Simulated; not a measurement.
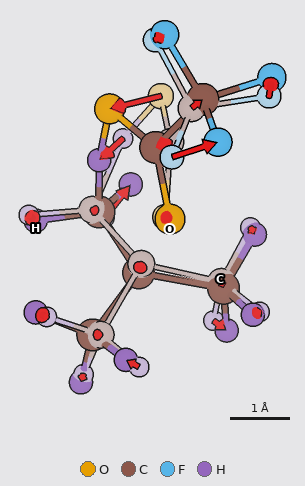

A saddle-point search of C6H9F3O2 (coarse preliminary run). The starting structure is drawn faded, the final one solid; red arrows show the displacements, at their true length. The two geometries are superimposed by the best rigid fit.

The picture is a ball-and-stick view, seen from a free direction.

The reaction that was planned forms O1–H12 and breaks O7–C8, C11–H12 (atoms numbered from 1 in input order).

The calculation used RKS PBE0-D4/def2-SVP.

### What happened in the run?

An O atom moves most after the best rigid fit: 1.04 Å. By element the largest moves are O 1.04 Å, F 0.83 Å, H 0.73 Å, C 0.42 Å. Some distances before and after: C–O 1.648 → 2.218 Å, C–H 1.387 → 1.253 Å, H–O 1.291 → 1.394 Å, C–C 1.490 → 1.413 Å. Bond angles that change, for instance: H–C–H 112.4° → 101.8°, H–C–H 110.3° → 104.2°, C–C–C 114.1° → 120.3°. Among other motions, groups turn about C–O by about 35°. The search converged after 62 steps with a largest force component of 0.011 eV/Å and a curvature of −8.39 eV/Å² along the mode that it followed.

Cost: the run behind this (20 atoms in its input) took 10 min of wall time on one NVIDIA H100 GPU, with 4 threads (processor not recorded). The GPU was shared, so the time is rough. The program was a development build.
